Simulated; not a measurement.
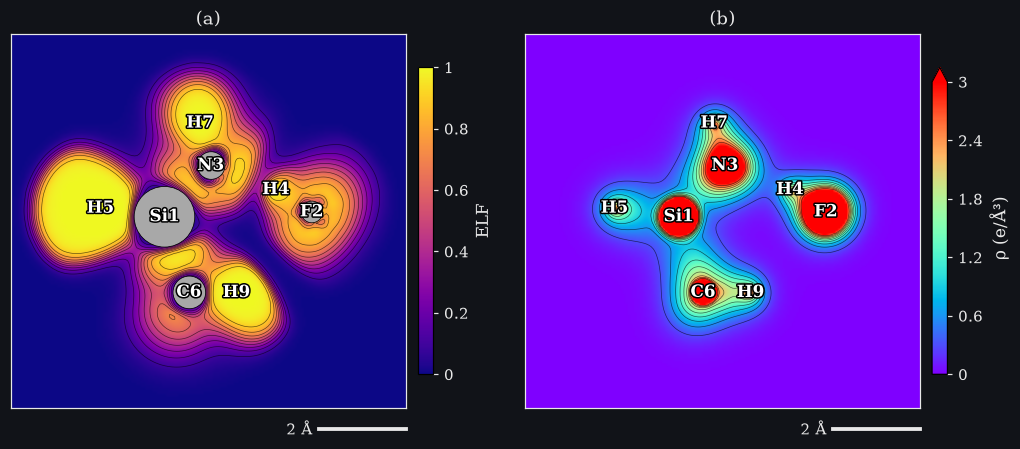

Figure. CH5NSi···HF. (a) ELF; (b) electron density on the plane of atoms N3, Si1 and H5. Grey discs cover the atomic cores in the ELF map.

The product side of a reaction path; geometry: PBE0-D4/def2-TZVP.

Level of theory: RKS PBE0-D4/def2-TZVPP.

Input file:

```
crystal:
  periodic: [false, false, false]
  atoms:
    - {symbol: Si, position_ang: [-0.684650, 0.691428, 0.120394]}
    - {symbol: F, position_ang: [1.810185, -0.945289, -1.517212]}
    - {symbol: N, position_ang: [0.048793, 0.896771, -1.286774]}
    - {symbol: H, position_ang: [1.177727, -0.207129, -1.537702]}
    - {symbol: H, position_ang: [-1.779086, 1.553648, 0.640543]}
    - {symbol: C, position_ang: [-0.174391, -0.696268, 1.211259]}
    - {symbol: H, position_ang: [-0.184973, 1.639014, -1.929708]}
    - {symbol: H, position_ang: [0.177453, -0.319574, 2.175501]}
    - {symbol: H, position_ang: [0.626858, -1.248983, 0.716225]}
    - {symbol: H, position_ang: [-1.017916, -1.363617, 1.407474]}
basis:
  gaussian: {orbitals: def2-TZVPP}
hamiltonian: {xc: pbe0, dispersion: d4}
output: {orbitals: {seedname: orbitals}}
```

Run with:

```sh
dft run in.yaml --threads 4 --pin off --events-out ev --progress --plain --max-ram 9574MiB
```

### What do the fields say about this system?

- Atoms in the plane: Si, F, N, H and C.
- N3···H4 (1.60 Å): the density falls to about 0.45 e/Å³ on the way; the ELF climbs to about 0.90 towards the hydrogen, as it does in any bond to H: by its geometry a hydrogen bond between the two molecules, with no shared pair.
- Si–N (1.60 Å): the density is about 1.4 e/Å³ at the midpoint; the ELF peaks at about 0.85 between the atoms; a polar covalent bond.
- C–Si (1.84 Å): the density is about 1 e/Å³ at the midpoint; the ELF peaks at about 0.95 between the atoms; localised, covalent bonding.
- F–H (0.97 Å): ρ at the midpoint is about 4.2 e/Å³; the ELF climbs to about 1 towards the hydrogen (a covalent bond by its length).
- N–H (1.01 Å): ρ is about 2.9 e/Å³ halfway; the ELF climbs to about 1 towards the hydrogen: an ordinary covalent bond to hydrogen.
- The ELF also peaks beside F2, away from the bonds: lone-pair regions.

The PBE0-D4/def2-TZVPP run behind this (10 atoms in its input) took 2.9 s of wall time on 4 threads of Arm Neoverse V1. The host was shared, so the time is rough. The program was a development build.
